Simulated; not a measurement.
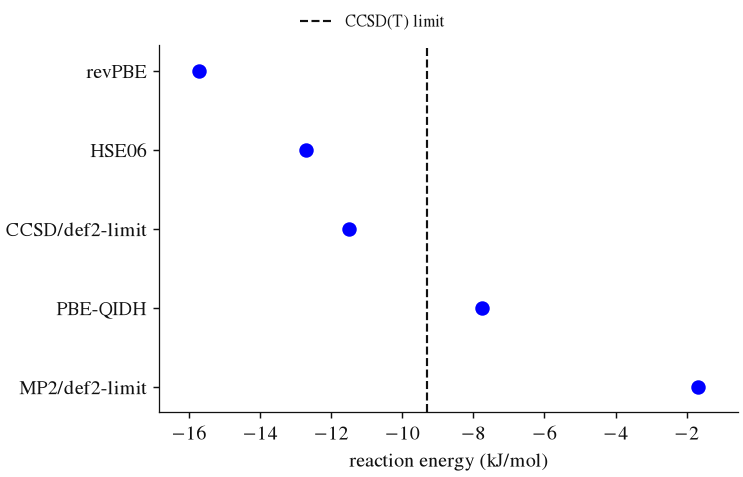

Electronic reaction energy of HfI₂F₂ ([F][Hf]([F])([I])[I]) + HCl (Cl) → HfIClF₂ ([F][Hf]([F])([Cl])[I]) + HI (I) (SMILES in brackets) at several levels (functionals in def2-TZVPP unless a basis is named), isolated molecules at PBE0-D4 triple-zeta geometries, minima by their frequencies, no zero-point or thermal terms. The line is frozen-core CCSD(T) at the basis limit (MP2 extrapolated from triple and quadruple zeta, plus CCSD(T) less MP2 in a smaller set). PBE-QIDH holds a correlation term that converges slowly with the basis, so part of the distance to the limit is basis error. No dispersion term is added to PBE-QIDH. Core potentials past Kr.

### Which level comes closest to the line (CCSD(T) limit), and which misses most?

Closest PBE-QIDH (−7.7 kJ/mol), against −9.3 kJ/mol; farthest MP2/def2-limit (−1.7 kJ/mol).

### What range do the values span, the line included?

From −15.7 kJ/mol (revPBE) to −1.7 kJ/mol (MP2/def2-limit).

Note: outer-core shells are correlated without core-valence functions, which makes the correlated values less sure; spin-orbit coupling is left out, and with I and Hf it can shift these values.
